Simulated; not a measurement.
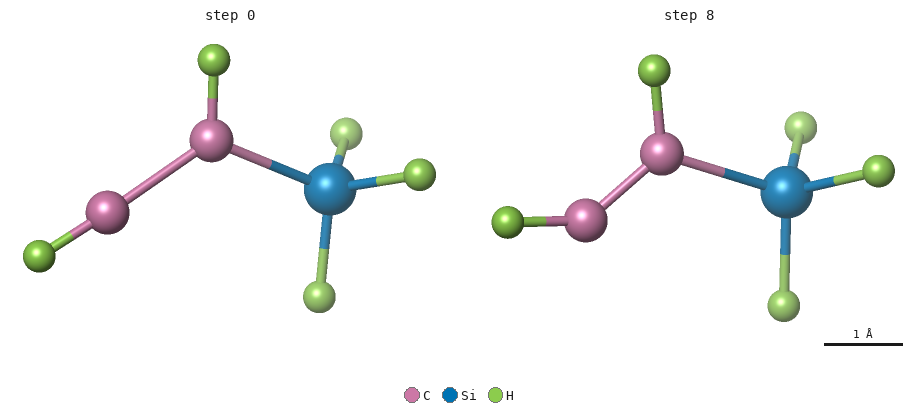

The structure of C$_{2}$H$_{5}$Si (multiplicity 2) before (left) and after (right) a relaxation, at one scale.

A ball-and-stick model, seen at a tilt.

Theory: UKS PBE-D4/def2-SVP. Settings: force threshold 0.03 eV/Å; at most 250 steps.

Summarise the run.

Answer. An H atom moves most after the best rigid fit: 0.45 Å. By element the largest moves are H 0.45 Å, C 0.30 Å, Si 0.05 Å. Near-neighbour distances that change, for instance: C–C 1.668 → 1.319 Å, H–Si 1.420 → 1.507 Å, C–H 1.060 → 1.117 Å, C–Si 1.861 → 1.889 Å. Bond angles that change, for instance: C–C–H 177.7° → 139.6°, Si–C–H 114.4° → 117.1°, C–C–Si 125.0° → 122.7°. After 7 accepted moves (8 points after the start) the energy has fallen by 59.6 kcal/mol. The largest force component goes from 8.5 to 0.019 eV/Å. The line search rejected the trial step at point 2 of the run, counted from 0. The run took 29 s on 2 threads of Intel Xeon Platinum 8259CL @ 2.50GHz, with other jobs on the host.
